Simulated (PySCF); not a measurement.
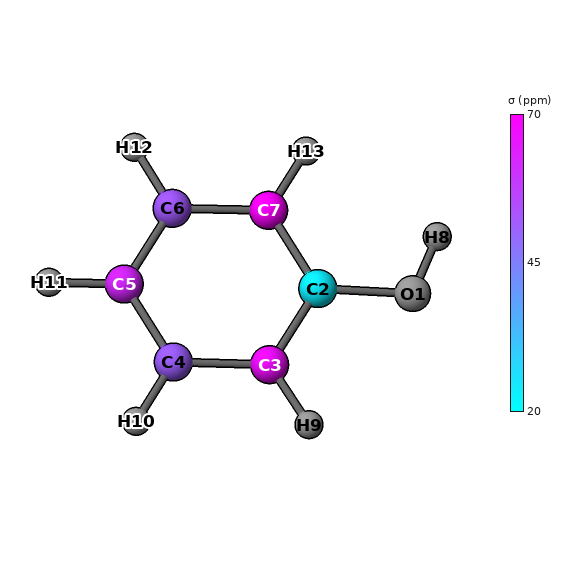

Atoms are coloured by their isotropic NMR shieldings (C only, the others grey). The geometry was computed by an optimisation with GFN2-xTB. No frequency run is at hand to confirm it as a minimum. Properties computed with GIAO PBE0/pcSseg-1 NMR shielding, non-relativistic, gas phase (PySCF 2.14.0).

List the isotropic NMR shieldings of the C atoms.

```csv
atom,σ (ppm)
C2,23.1
C3,67.1
C4,51.2
C5,62.1
C6,52.1
C7,69.3
```

Time and hardware: the PBE0/pcSseg-1 NMR shielding run behind this (13 atoms in its input) needed 15 s on one thread (processor not recorded).
